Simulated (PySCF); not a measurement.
**What a change does: NMR shielding calculation on BPH₆**

System: BPH₆ (borane phosphine).
Method of run 1: GIAO PBE0/pcSseg-2 NMR shielding, non-relativistic, gas phase (PySCF 2.14.0).

The geometry comes from this level: PBE0-D3(BJ)/def2-SVP. Text and figures count atoms from 1; the logs count them from 0 in places.

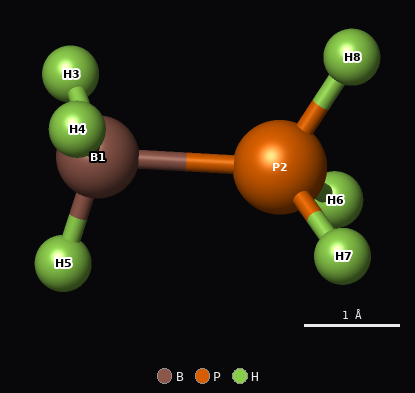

The structure as given in the input (ball-and-stick view, seen at a tilt; atoms are numbered from 1 in the order of the input). Bond lengths as drawn: B–H 1.22 Å, B–P 1.92 Å and H–P 1.42 Å.

### Input file, run 1
```
{"job": {"kind": "nmr", "xc": "PBE0", "basis": "pcSseg-2", "pop": false}, "charge": 0, "multiplicity": 1}
B     -1.073831    -0.157768     0.006777
P      0.831413     0.100792    -0.030717
H     -1.458909     0.640970     0.845268
H     -1.204521    -1.329394     0.321405
H     -1.416018     0.101151    -1.136151
H      1.319295     1.383174    -0.384487
H      1.594959    -0.696509    -0.918954
H      1.563963    -0.109246     1.164018
```

The first line tells a small driver script what to run in PySCF; the rest is the geometry in Å.

Command:
```bash
OMP_NUM_THREADS=1 python <driver script> task.json out
```

Hardware: 1 CPU thread, shared host.

### Output (run 1)
```
coarse grid: 6432 points
cycle   1  E = -369.5811263539  dE = -1.155e-01  |g| = 3.641e-01  |ddm| = 1.706e+00
cycle   2  E = -369.5778905548  dE =  3.236e-03  |g| = 3.664e-01  |ddm| = 8.816e-01
cycle   3  E = -369.6282969399  dE = -5.041e-02  |g| = 1.907e-02  |ddm| = 4.891e-01
cycle   4  E = -369.6283849215  dE = -8.798e-05  |g| = 4.109e-03  |ddm| = 1.605e-02
cycle   5  E = -369.6283886872  dE = -3.766e-06  |g| = 9.132e-04  |ddm| = 3.943e-03
final grid: 55368 points
cycle   6  E = -369.6365944820  dE = -3.572e-05  |g| = 3.556e-03  |ddm| = 2.487e-02
cycle   7  E = -369.6365946763  dE = -1.944e-07  |g| = 3.370e-03  |ddm| = 5.938e-03
cycle   8  E = -369.6365980592  dE = -3.383e-06  |g| = 1.945e-04  |ddm| = 3.364e-03
cycle   9  E = -369.6365980729  dE = -1.370e-08  |g| = 7.153e-05  |ddm| = 3.809e-04
cycle  10  E = -369.6365980742  dE = -1.382e-09  |g| = 1.434e-05  |ddm| = 7.340e-05
cycle  11  E = -369.6365980743  dE = -5.576e-11  |g| = 2.754e-06  |ddm| = 1.529e-05
converged SCF energy = -369.6365980743

GIAO shielding tensors (ppm)
atom      isotropic    diamagn.    paramagn.     s11        s22        s33       span
  0 B      151.240     187.230     -35.989    149.986    151.770    151.965      1.979
  1 P      438.093     966.143    -528.050    402.309    402.776    509.193    106.884
  2 H       30.206      28.369       1.837     27.085     28.900     34.631      7.545
  3 H       30.208      28.366       1.843     27.093     28.903     34.628      7.535
  4 H       30.204      28.362       1.842     27.073     28.903     34.638      7.565
  5 H       27.002      28.792      -1.790     23.753     23.814     33.440      9.687
  6 H       27.004      28.768      -1.764     23.760     23.805     33.447      9.687
  7 H       27.004      28.781      -1.776     23.760     23.791     33.462      9.702
```

For run 2 the input was changed thus:
```diff
-"basis": "pcSseg-2"
-"pop": false
+"basis": "pcSseg-1"
```

Predict how the results change.

The total energy of run 2 is 31.7 kcal/mol higher, which measures the change of settings and not a stability. The LUMO goes from 0.03 to 0.41 eV. The dipole moment goes from 4.10 to 4.33 D. Of all shieldings, the largest change is that of P2, by +20.6 ppm. The SCF takes 10 iterations against 11. The basis functions go from 163 to 71.

### Output (run 2)
```
coarse grid: 6432 points
cycle   1  E = -369.5277114441  dE = -1.051e-01  |g| = 3.466e-01  |ddm| = 2.186e+00
cycle   2  E = -369.5274760532  dE =  2.354e-04  |g| = 3.467e-01  |ddm| = 1.028e+00
cycle   3  E = -369.5734847237  dE = -4.601e-02  |g| = 1.158e-02  |ddm| = 5.251e-01
cycle   4  E = -369.5735251516  dE = -4.043e-05  |g| = 3.186e-03  |ddm| = 1.600e-02
cycle   5  E = -369.5735280581  dE = -2.906e-06  |g| = 7.853e-04  |ddm| = 4.588e-03
final grid: 55368 points
cycle   6  E = -369.5860847869  dE = -1.346e-05  |g| = 3.426e-03  |ddm| = 1.444e-02
cycle   7  E = -369.5860849608  dE = -1.739e-07  |g| = 3.268e-03  |ddm| = 6.792e-03
cycle   8  E = -369.5860884182  dE = -3.457e-06  |g| = 1.531e-04  |ddm| = 3.810e-03
cycle   9  E = -369.5860884279  dE = -9.703e-09  |g| = 3.473e-05  |ddm| = 3.662e-04
cycle  10  E = -369.5860884282  dE = -2.691e-10  |g| = 9.864e-06  |ddm| = 4.409e-05
converged SCF energy = -369.5860884282

GIAO shielding tensors (ppm)
atom      isotropic    diamagn.    paramagn.     s11        s22        s33       span
  0 B      152.355     189.456     -37.101    151.450    152.712    152.903      1.453
  1 P      458.661     966.888    -508.227    426.236    426.622    523.125     96.889
  2 H       30.164      28.232       1.933     26.731     28.836     34.925      8.194
  3 H       30.167      28.230       1.937     26.739     28.838     34.923      8.184
  4 H       30.165      28.236       1.928     26.721     28.840     34.933      8.212
  5 H       27.126      28.892      -1.765     23.733     23.784     33.861     10.128
  6 H       27.128      28.868      -1.740     23.729     23.786     33.868     10.139
  7 H       27.128      28.878      -1.750     23.712     23.789     33.882     10.170
```

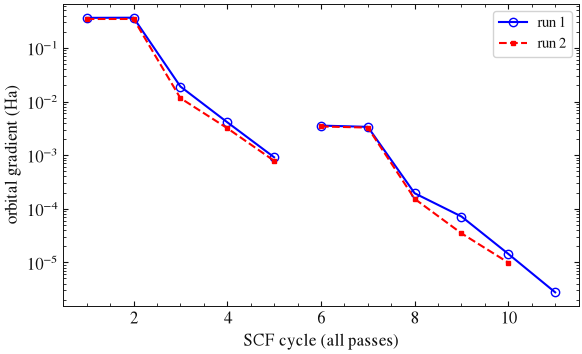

Convergence of the two runs: orbital gradient against the SCF cycle. A break in a curve parts two SCF passes (coarse and final grid). Run 1 takes 11 cycles in all, and run 2 takes 10.

### The two runs side by side

```csv
quantity,run 1,run 2
outcome,converged,converged
total energy (hartree),−369.636598,−369.586088
HOMO (eV),−8.58,−8.55
LUMO (eV),0.03,0.41
dipole moment (D),4.10,4.33
shielding of B1 (ppm),151.2,152.4
shielding of P2 (ppm),438.1,458.7
shielding of H3 (ppm),30.2,30.2
shielding of H4 (ppm),30.2,30.2
shielding of H6 (ppm),27.0,27.1
shielding of H7 (ppm),27.0,27.1
shielding of H8 (ppm),27.0,27.1
SCF iterations,11,10
basis functions,163,71
wall time (shared host),9.8 s,4.5 s
```

Hardware used for the timed runs behind this: one thread of Arm Neoverse N1. The machines were shared with other jobs.
